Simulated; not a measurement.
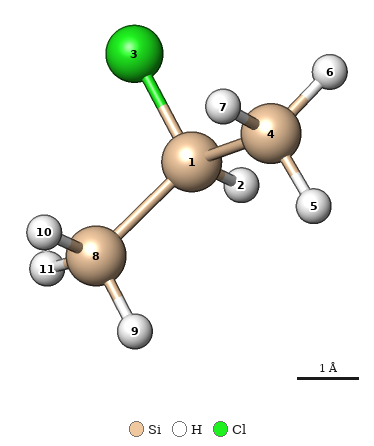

Figure 1. The starting structure (ball-and-stick view, seen at a tilt; atoms are numbered from 1 in the order of the input).

# Molecular dynamics of Si₃H₇Cl (part 1 of 5)

Si₃H₇Cl, computed with RKS PBE-D4/STO-3G.

It belongs to a series of runs on one base structure; here: dynamics from the start. Figures and captions count atoms from 1; the log counts them from 0 in places.

**Input**
```yaml
crystal:
  periodic: [false, false, false]
  atoms:
    - { symbol: Si, position_ang: [-0.035824, -0.005793, -0.054163] }
    - { symbol: H, position_ang: [0.10761, -0.106969, 1.397606] }
    - { symbol: Cl, position_ang: [1.967207, 0.146024, -0.769713] }
    - { symbol: Si, position_ang: [-1.136138, 1.900832, -0.584631] }
    - { symbol: H, position_ang: [-2.484734, 1.834205, -0.038531] }
    - { symbol: H, position_ang: [-0.466628, 3.066441, -0.028221] }
    - { symbol: H, position_ang: [-1.234651, 2.054406, -2.027455] }
    - { symbol: Si, position_ang: [-0.949446, -1.907935, -0.875443] }
    - { symbol: H, position_ang: [-2.287955, -2.064579, -0.324167] }
    - { symbol: H, position_ang: [-1.056704, -1.845337, -2.324884] }
    - { symbol: H, position_ang: [-0.157336, -3.071196, -0.508297] }
basis:
  gaussian: { orbitals: STO-3G }
hamiltonian:
  xc: pbe
  dispersion: d4
md:
  timestep: 0.5
  n_steps: 166
  ensemble: nvt_langevin
  temperature: 1000.0
  initial_velocities: maxwell_boltzmann
  seed: 34669
  friction: 0.001
```

Run on 1 thread of Arm Neoverse V1, 24 GiB of memory available, shared host.

Run as:
```bash
dft run input.yaml --threads 1 --pin off --max-ram 2048MiB --backend cpu --events-out ev --progress --plain --runs-dir out
```

**Log**
```
Engine: dft, aarch64-unknown-linux-gnu
Functional definition: PBE
  parameter kappa = 0.804
  parameter beta = 0.06672455060314922
  exchange = pbe_x(kappa = kappa, mu = beta*pi^2/3)
  correlation = pbe_c(beta = beta)
541 factors; integrals over basis functions are off by at most 8.1e-6 eV
mean field evaluation 1: about -35839.0840 eV, gradient 2.8e1 eV
mean field evaluation 2: about -35837.7380 eV, gradient 3.3e1 eV
mean field evaluation 4: about -35842.1358 eV, gradient 1.0e0 eV
mean field evaluation 8: about -35842.0927 eV, gradient 4.7e-3 eV
mean field -35842.09267043 eV, -1317.1726109953 hartree, gradient 6.5e-5 eV, S^2 0.000000; 0 other end points of the search recorded, 0 dependent functions left out
the calculation of the forces begins
reference -35842.09269507 eV, -1317.1726119009 hartree; 33, 33 occupied and 10, 10 virtual orbitals, 541 factors
md step     0: t =     0.00 fs  T =   909.1 K  F+E_penalty+E_count = -35842.39664958 eV  E_kin = 1.292600 eV  (19 SCF iters)
these checks for a lower state are left out or cut short: starts, cluster_reference, orbital_swaps, neighbouring_geometries, increment
541 factors; integrals over basis functions are off by at most 8.7e-6 eV
mean field evaluation 16: about -35842.0779 eV, gradient 1.3e-5 eV
mean field -35842.07785646 eV, -1317.1720665921 hartree, gradient 2.3e-5 eV, S^2 0.000000; 0 other end points of the search recorded, 0 dependent functions left out
the calculation of the forces begins
reference -35842.07788113 eV, -1317.1720674986 hartree; 33, 33 occupied and 10, 10 virtual orbitals, 541 factors
md step     1: t =     0.50 fs  T =   888.0 K  F+E_penalty+E_count = -35842.38195205 eV  E_kin = 1.262543 eV  (20 SCF iters, 3 dispersion substeps)
[... from here on the SCF iterations and repeated set-up lines of each step are left out, up to the last step ...]
md step     2: t =     1.00 fs  T =   861.7 K  F+E_penalty+E_count = -35842.34059669 eV  E_kin = 1.225262 eV  (20 SCF iters, 3 dispersion substeps)
md step     3: t =     1.50 fs  T =   826.8 K  F+E_penalty+E_count = -35842.27900792 eV  E_kin = 1.175644 eV  (20 SCF iters, 3 dispersion substeps)
md step     4: t =     2.00 fs  T =   765.9 K  F+E_penalty+E_count = -35842.20596514 eV  E_kin = 1.089032 eV  (20 SCF iters, 3 dispersion substeps)
md step     5: t =     2.50 fs  T =   715.3 K  F+E_penalty+E_count = -35842.12994777 eV  E_kin = 1.017028 eV  (20 SCF iters, 3 dispersion substeps)
md step     6: t =     3.00 fs  T =   661.9 K  F+E_penalty+E_count = -35842.05855216 eV  E_kin = 0.941155 eV  (20 SCF iters, 3 dispersion substeps)
md step     7: t =     3.50 fs  T =   601.9 K  F+E_penalty+E_count = -35841.99809109 eV  E_kin = 0.855862 eV  (20 SCF iters, 3 dispersion substeps)
md step     8: t =     4.00 fs  T =   575.5 K  F+E_penalty+E_count = -35841.95257209 eV  E_kin = 0.818307 eV  (20 SCF iters, 3 dispersion substeps)
md step     9: t =     4.50 fs  T =   554.4 K  F+E_penalty+E_count = -35841.92340866 eV  E_kin = 0.788320 eV  (20 SCF iters, 3 dispersion substeps)
md step    10: t =     5.00 fs  T =   554.3 K  F+E_penalty+E_count = -35841.90740184 eV  E_kin = 0.788155 eV  (20 SCF iters, 3 dispersion substeps)
md step    11: t =     5.50 fs  T =   541.8 K  F+E_penalty+E_count = -35841.89956575 eV  E_kin = 0.770368 eV  (20 SCF iters, 3 dispersion substeps)
md step    12: t =     6.00 fs  T =   554.2 K  F+E_penalty+E_count = -35841.89418212 eV  E_kin = 0.787984 eV  (20 SCF iters, 3 dispersion substeps)
md step    13: t =     6.50 fs  T =   550.7 K  F+E_penalty+E_count = -35841.88445467 eV  E_kin = 0.783026 eV  (20 SCF iters, 3 dispersion substeps)
md step    14: t =     7.00 fs  T =   535.5 K  F+E_penalty+E_count = -35841.86416526 eV  E_kin = 0.761399 eV  (20 SCF iters, 3 dispersion substeps)
md step    15: t =     7.50 fs  T =   523.8 K  F+E_penalty+E_count = -35841.82914593 eV  E_kin = 0.744822 eV  (20 SCF iters, 3 dispersion substeps)
md step    16: t =     8.00 fs  T =   487.8 K  F+E_penalty+E_count = -35841.77930270 eV  E_kin = 0.693518 eV  (21 SCF iters, 3 dispersion substeps)
md step    17: t =     8.50 fs  T =   446.1 K  F+E_penalty+E_count = -35841.71939643 eV  E_kin = 0.634311 eV  (21 SCF iters, 3 dispersion substeps)
md step    18: t =     9.00 fs  T =   407.0 K  F+E_penalty+E_count = -35841.66060267 eV  E_kin = 0.578661 eV  (21 SCF iters, 3 dispersion substeps)
md step    19: t =     9.50 fs  T =   386.3 K  F+E_penalty+E_count = -35841.61751755 eV  E_kin = 0.549282 eV  (18 SCF iters, 3 dispersion substeps)
md step    20: t =    10.00 fs  T =   381.3 K  F+E_penalty+E_count = -35841.60215113 eV  E_kin = 0.542114 eV  (17 SCF iters, 3 dispersion substeps)
md step    21: t =    10.50 fs  T =   397.3 K  F+E_penalty+E_count = -35841.61853961 eV  E_kin = 0.564874 eV  (18 SCF iters, 3 dispersion substeps)
md step    22: t =    11.00 fs  T =   431.8 K  F+E_penalty+E_count = -35841.66120785 eV  E_kin = 0.613897 eV  (18 SCF iters, 3 dispersion substeps)
md step    23: t =    11.50 fs  T =   469.1 K  F+E_penalty+E_count = -35841.72125815 eV  E_kin = 0.667038 eV  (21 SCF iters, 3 dispersion substeps)
md step    24: t =    12.00 fs  T =   503.0 K  F+E_penalty+E_count = -35841.78621868 eV  E_kin = 0.715182 eV  (21 SCF iters, 3 dispersion substeps)
md step    25: t =    12.50 fs  T =   529.8 K  F+E_penalty+E_count = -35841.84326354 eV  E_kin = 0.753285 eV  (21 SCF iters, 3 dispersion substeps)
md step    26: t =    13.00 fs  T =   556.0 K  F+E_penalty+E_count = -35841.88560280 eV  E_kin = 0.790575 eV  (21 SCF iters, 3 dispersion substeps)
md step    27: t =    13.50 fs  T =   570.5 K  F+E_penalty+E_count = -35841.91034794 eV  E_kin = 0.811149 eV  (21 SCF iters, 3 dispersion substeps)
md step    28: t =    14.00 fs  T =   578.0 K  F+E_penalty+E_count = -35841.91874459 eV  E_kin = 0.821803 eV  (21 SCF iters, 3 dispersion substeps)
md step    29: t =    14.50 fs  T =   570.4 K  F+E_penalty+E_count = -35841.91551845 eV  E_kin = 0.810992 eV  (21 SCF iters, 3 dispersion substeps)
md step    30: t =    15.00 fs  T =   561.8 K  F+E_penalty+E_count = -35841.90790133 eV  E_kin = 0.798801 eV  (21 SCF iters, 3 dispersion substeps)
md step    31: t =    15.50 fs  T =   562.3 K  F+E_penalty+E_count = -35841.90161784 eV  E_kin = 0.799444 eV  (21 SCF iters, 3 dispersion substeps)
md step    32: t =    16.00 fs  T =   562.9 K  F+E_penalty+E_count = -35841.89943332 eV  E_kin = 0.800298 eV  (21 SCF iters, 3 dispersion substeps)
md step    33: t =    16.50 fs  T =   563.9 K  F+E_penalty+E_count = -35841.90424311 eV  E_kin = 0.801743 eV  (21 SCF iters, 3 dispersion substeps)
md step    34: t =    17.00 fs  T =   607.6 K  F+E_penalty+E_count = -35841.91649235 eV  E_kin = 0.863980 eV  (21 SCF iters, 3 dispersion substeps)
md step    35: t =    17.50 fs  T =   617.7 K  F+E_penalty+E_count = -35841.93465842 eV  E_kin = 0.878331 eV  (21 SCF iters, 3 dispersion substeps)
md step    36: t =    18.00 fs  T =   639.4 K  F+E_penalty+E_count = -35841.95727769 eV  E_kin = 0.909202 eV  (21 SCF iters, 3 dispersion substeps)
md step    37: t =    18.50 fs  T =   648.3 K  F+E_penalty+E_count = -35841.98022042 eV  E_kin = 0.921775 eV  (21 SCF iters, 3 dispersion substeps)
md step    38: t =    19.00 fs  T =   668.9 K  F+E_penalty+E_count = -35841.99975874 eV  E_kin = 0.951066 eV  (21 SCF iters, 3 dispersion substeps)
md step    39: t =    19.50 fs  T =   687.0 K  F+E_penalty+E_count = -35842.01063796 eV  E_kin = 0.976768 eV  (22 SCF iters, 3 dispersion substeps)
md step    40: t =    20.00 fs  T =   686.4 K  F+E_penalty+E_count = -35842.00628593 eV  E_kin = 0.975950 eV  (21 SCF iters, 3 dispersion substeps)
md step    41: t =    20.50 fs  T =   671.6 K  F+E_penalty+E_count = -35841.98452309 eV  E_kin = 0.954914 eV  (21 SCF iters, 3 dispersion substeps)
md step    42: t =    21.00 fs  T =   632.4 K  F+E_penalty+E_count = -35841.94555576 eV  E_kin = 0.899227 eV  (21 SCF iters, 3 dispersion substeps)
md step    43: t =    21.50 fs  T =   592.0 K  F+E_penalty+E_count = -35841.89369686 eV  E_kin = 0.841694 eV  (21 SCF iters, 3 dispersion substeps)
md step    44: t =    22.00 fs  T =   563.1 K  F+E_penalty+E_count = -35841.83928932 eV  E_kin = 0.800625 eV  (20 SCF iters, 3 dispersion substeps)
md step    45: t =    22.50 fs  T =   522.5 K  F+E_penalty+E_count = -35841.79347551 eV  E_kin = 0.742956 eV  (20 SCF iters, 3 dispersion substeps)
md step    46: t =    23.00 fs  T =   504.3 K  F+E_penalty+E_count = -35841.76371501 eV  E_kin = 0.717099 eV  (20 SCF iters, 3 dispersion substeps)
md step    47: t =    23.50 fs  T =   494.9 K  F+E_penalty+E_count = -35841.75257359 eV  E_kin = 0.703615 eV  (20 SCF iters, 3 dispersion substeps)
md step    48: t =    24.00 fs  T =   493.1 K  F+E_penalty+E_count = -35841.75839951 eV  E_kin = 0.701166 eV  (20 SCF iters, 3 dispersion substeps)
md step    49: t =    24.50 fs  T =   513.5 K  F+E_penalty+E_count = -35841.77479007 eV  E_kin = 0.730128 eV  (21 SCF iters, 3 dispersion substeps)
md step    50: t =    25.00 fs  T =   519.6 K  F+E_penalty+E_count = -35841.79173093 eV  E_kin = 0.738775 eV  (21 SCF iters, 3 dispersion substeps)
md step    51: t =    25.50 fs  T =   532.7 K  F+E_penalty+E_count = -35841.80194814 eV  E_kin = 0.757447 eV  (21 SCF iters, 3 dispersion substeps)
md step    52: t =    26.00 fs  T =   540.5 K  F+E_penalty+E_count = -35841.80221539 eV  E_kin = 0.768541 eV  (21 SCF iters, 3 dispersion substeps)
md step    53: t =    26.50 fs  T =   530.2 K  F+E_penalty+E_count = -35841.79364548 eV  E_kin = 0.753878 eV  (21 SCF iters, 3 dispersion substeps)
md step    54: t =    27.00 fs  T =   534.2 K  F+E_penalty+E_count = -35841.78063872 eV  E_kin = 0.759619 eV  (21 SCF iters, 3 dispersion substeps)
md step    55: t =    27.50 fs  T =   517.2 K  F+E_penalty+E_count = -35841.76809355 eV  E_kin = 0.735453 eV  (21 SCF iters, 3 dispersion substeps)
md step    56: t =    28.00 fs  T =   511.1 K  F+E_penalty+E_count = -35841.76160920 eV  E_kin = 0.726725 eV  (21 SCF iters, 3 dispersion substeps)
md step    57: t =    28.50 fs  T =   508.4 K  F+E_penalty+E_count = -35841.76591933 eV  E_kin = 0.722860 eV  (21 SCF iters, 3 dispersion substeps)
md step    58: t =    29.00 fs  T =   518.4 K  F+E_penalty+E_count = -35841.78332383 eV  E_kin = 0.737056 eV  (21 SCF iters, 3 dispersion substeps)
md step    59: t =    29.50 fs  T =   550.1 K  F+E_penalty+E_count = -35841.81243781 eV  E_kin = 0.782100 eV  (20 SCF iters, 3 dispersion substeps)
md step    60: t =    30.00 fs  T =   573.7 K  F+E_penalty+E_count = -35841.85071786 eV  E_kin = 0.815730 eV  (21 SCF iters, 3 dispersion substeps)
md step    61: t =    30.50 fs  T =   607.4 K  F+E_penalty+E_count = -35841.89334088 eV  E_kin = 0.863573 eV  (22 SCF iters, 3 dispersion substeps)
md step    62: t =    31.00 fs  T =   633.4 K  F+E_penalty+E_count = -35841.93556152 eV  E_kin = 0.900631 eV  (21 SCF iters, 3 dispersion substeps)
md step    63: t =    31.50 fs  T =   663.2 K  F+E_penalty+E_count = -35841.97417883 eV  E_kin = 0.943014 eV  (21 SCF iters, 3 dispersion substeps)
md step    64: t =    32.00 fs  T =   672.4 K  F+E_penalty+E_count = -35842.00426082 eV  E_kin = 0.956114 eV  (22 SCF iters, 3 dispersion substeps)
md step    65: t =    32.50 fs  T =   695.3 K  F+E_penalty+E_count = -35842.02065199 eV  E_kin = 0.988673 eV  (21 SCF iters, 3 dispersion substeps)
md step    66: t =    33.00 fs  T =   682.7 K  F+E_penalty+E_count = -35842.01960471 eV  E_kin = 0.970701 eV  (21 SCF iters, 3 dispersion substeps)
md step    67: t =    33.50 fs  T =   667.5 K  F+E_penalty+E_count = -35842.00143390 eV  E_kin = 0.949105 eV  (21 SCF iters, 3 dispersion substeps)
md step    68: t =    34.00 fs  T =   626.2 K  F+E_penalty+E_count = -35841.97219398 eV  E_kin = 0.890426 eV  (21 SCF iters, 3 dispersion substeps)
md step    69: t =    34.50 fs  T =   607.7 K  F+E_penalty+E_count = -35841.94017454 eV  E_kin = 0.864098 eV  (21 SCF iters, 3 dispersion substeps)
md step    70: t =    35.00 fs  T =   587.2 K  F+E_penalty+E_count = -35841.91091948 eV  E_kin = 0.834956 eV  (21 SCF iters, 3 dispersion substeps)
md step    71: t =    35.50 fs  T =   589.7 K  F+E_penalty+E_count = -35841.88906045 eV  E_kin = 0.838466 eV  (20 SCF iters, 3 dispersion substeps)
md step    72: t =    36.00 fs  T =   563.3 K  F+E_penalty+E_count = -35841.87677750 eV  E_kin = 0.800869 eV  (20 SCF iters, 3 dispersion substeps)
md step    73: t =    36.50 fs  T =   561.3 K  F+E_penalty+E_count = -35841.87108701 eV  E_kin = 0.798159 eV  (20 SCF iters, 3 dispersion substeps)
md step    74: t =    37.00 fs  T =   555.4 K  F+E_penalty+E_count = -35841.86384679 eV  E_kin = 0.789696 eV  (20 SCF iters, 3 dispersion substeps)
md step    75: t =    37.50 fs  T =   538.0 K  F+E_penalty+E_count = -35841.84815484 eV  E_kin = 0.764972 eV  (20 SCF iters, 3 dispersion substeps)
md step    76: t =    38.00 fs  T =   523.3 K  F+E_penalty+E_count = -35841.81854609 eV  E_kin = 0.744111 eV  (20 SCF iters, 3 dispersion substeps)
md step    77: t =    38.50 fs  T =   490.5 K  F+E_penalty+E_count = -35841.77412484 eV  E_kin = 0.697485 eV  (20 SCF iters, 3 dispersion substeps)
md step    78: t =    39.00 fs  T =   446.7 K  F+E_penalty+E_count = -35841.72033732 eV  E_kin = 0.635214 eV  (21 SCF iters, 3 dispersion substeps)
md step    79: t =    39.50 fs  T =   405.3 K  F+E_penalty+E_count = -35841.66389173 eV  E_kin = 0.576277 eV  (21 SCF iters, 3 dispersion substeps)
md step    80: t =    40.00 fs  T =   365.7 K  F+E_penalty+E_count = -35841.61141412 eV  E_kin = 0.519949 eV  (21 SCF iters, 3 dispersion substeps)
md step    81: t =    40.50 fs  T =   331.1 K  F+E_penalty+E_count = -35841.56818095 eV  E_kin = 0.470786 eV  (21 SCF iters, 3 dispersion substeps)
md step    82: t =    41.00 fs  T =   314.1 K  F+E_penalty+E_count = -35841.53600808 eV  E_kin = 0.446651 eV  (18 SCF iters, 3 dispersion substeps)
md step    83: t =    41.50 fs  T =   299.6 K  F+E_penalty+E_count = -35841.51629349 eV  E_kin = 0.425959 eV  (21 SCF iters, 3 dispersion substeps)
md step    84: t =    42.00 fs  T =   295.0 K  F+E_penalty+E_count = -35841.50903025 eV  E_kin = 0.419488 eV  (18 SCF iters, 3 dispersion substeps)
md step    85: t =    42.50 fs  T =   293.5 K  F+E_penalty+E_count = -35841.51250986 eV  E_kin = 0.417302 eV  (18 SCF iters, 3 dispersion substeps)
md step    86: t =    43.00 fs  T =   304.7 K  F+E_penalty+E_count = -35841.52474292 eV  E_kin = 0.433225 eV  (18 SCF iters, 3 dispersion substeps)
md step    87: t =    43.50 fs  T =   313.3 K  F+E_penalty+E_count = -35841.54350193 eV  E_kin = 0.445413 eV  (18 SCF iters, 3 dispersion substeps)
md step    88: t =    44.00 fs  T =   343.9 K  F+E_penalty+E_count = -35841.56623299 eV  E_kin = 0.488922 eV  (20 SCF iters, 3 dispersion substeps)
md step    89: t =    44.50 fs  T =   366.0 K  F+E_penalty+E_count = -35841.58980802 eV  E_kin = 0.520359 eV  (21 SCF iters, 3 dispersion substeps)
md step    90: t =    45.00 fs  T =   383.5 K  F+E_penalty+E_count = -35841.61018997 eV  E_kin = 0.545272 eV  (21 SCF iters, 3 dispersion substeps)
md step    91: t =    45.50 fs  T =   399.5 K  F+E_penalty+E_count = -35841.62469075 eV  E_kin = 0.568045 eV  (21 SCF iters, 3 dispersion substeps)
md step    92: t =    46.00 fs  T =   395.6 K  F+E_penalty+E_count = -35841.63340359 eV  E_kin = 0.562503 eV  (21 SCF iters, 3 dispersion substeps)
md step    93: t =    46.50 fs  T =   392.7 K  F+E_penalty+E_count = -35841.64008437 eV  E_kin = 0.558311 eV  (21 SCF iters, 3 dispersion substeps)
md step    94: t =    47.00 fs  T =   397.5 K  F+E_penalty+E_count = -35841.65200381 eV  E_kin = 0.565240 eV  (21 SCF iters, 3 dispersion substeps)
md step    95: t =    47.50 fs  T =   422.2 K  F+E_penalty+E_count = -35841.67592797 eV  E_kin = 0.600253 eV  (21 SCF iters, 3 dispersion substeps)
md step    96: t =    48.00 fs  T =   452.5 K  F+E_penalty+E_count = -35841.71482026 eV  E_kin = 0.643377 eV  (21 SCF iters, 3 dispersion substeps)
md step    97: t =    48.50 fs  T =   487.3 K  F+E_penalty+E_count = -35841.76612855 eV  E_kin = 0.692881 eV  (21 SCF iters, 3 dispersion substeps)
md step    98: t =    49.00 fs  T =   513.0 K  F+E_penalty+E_count = -35841.82571182 eV  E_kin = 0.729458 eV  (21 SCF iters, 3 dispersion substeps)
md step    99: t =    49.50 fs  T =   557.1 K  F+E_penalty+E_count = -35841.88733071 eV  E_kin = 0.792103 eV  (21 SCF iters, 3 dispersion substeps)
md step   100: t =    50.00 fs  T =   590.3 K  F+E_penalty+E_count = -35841.93937461 eV  E_kin = 0.839363 eV  (21 SCF iters, 3 dispersion substeps)
md step   101: t =    50.50 fs  T =   616.3 K  F+E_penalty+E_count = -35841.97261282 eV  E_kin = 0.876359 eV  (21 SCF iters, 3 dispersion substeps)
md step   102: t =    51.00 fs  T =   627.3 K  F+E_penalty+E_count = -35841.98316688 eV  E_kin = 0.891863 eV  (21 SCF iters, 3 dispersion substeps)
md step   103: t =    51.50 fs  T =   612.0 K  F+E_penalty+E_count = -35841.97288434 eV  E_kin = 0.870173 eV  (21 SCF iters, 3 dispersion substeps)
md step   104: t =    52.00 fs  T =   617.0 K  F+E_penalty+E_count = -35841.94785919 eV  E_kin = 0.877344 eV  (21 SCF iters, 3 dispersion substeps)
md step   105: t =    52.50 fs  T =   598.0 K  F+E_penalty+E_count = -35841.91287996 eV  E_kin = 0.850205 eV  (21 SCF iters, 3 dispersion substeps)
md step   106: t =    53.00 fs  T =   571.6 K  F+E_penalty+E_count = -35841.87381035 eV  E_kin = 0.812668 eV  (21 SCF iters, 3 dispersion substeps)
md step   107: t =    53.50 fs  T =   553.4 K  F+E_penalty+E_count = -35841.83385500 eV  E_kin = 0.786923 eV  (21 SCF iters, 3 dispersion substeps)
md step   108: t =    54.00 fs  T =   531.4 K  F+E_penalty+E_count = -35841.79542821 eV  E_kin = 0.755605 eV  (21 SCF iters, 3 dispersion substeps)
md step   109: t =    54.50 fs  T =   513.8 K  F+E_penalty+E_count = -35841.76034773 eV  E_kin = 0.730601 eV  (21 SCF iters, 3 dispersion substeps)
md step   110: t =    55.00 fs  T =   500.6 K  F+E_penalty+E_count = -35841.72868882 eV  E_kin = 0.711782 eV  (21 SCF iters, 3 dispersion substeps)
```

The PBE-D4/STO-3G dynamics run behind this (11 atoms in its input) took 6.1 min (wall time) on one thread of Arm Neoverse V1. The machine was shared, and the program was a development build.
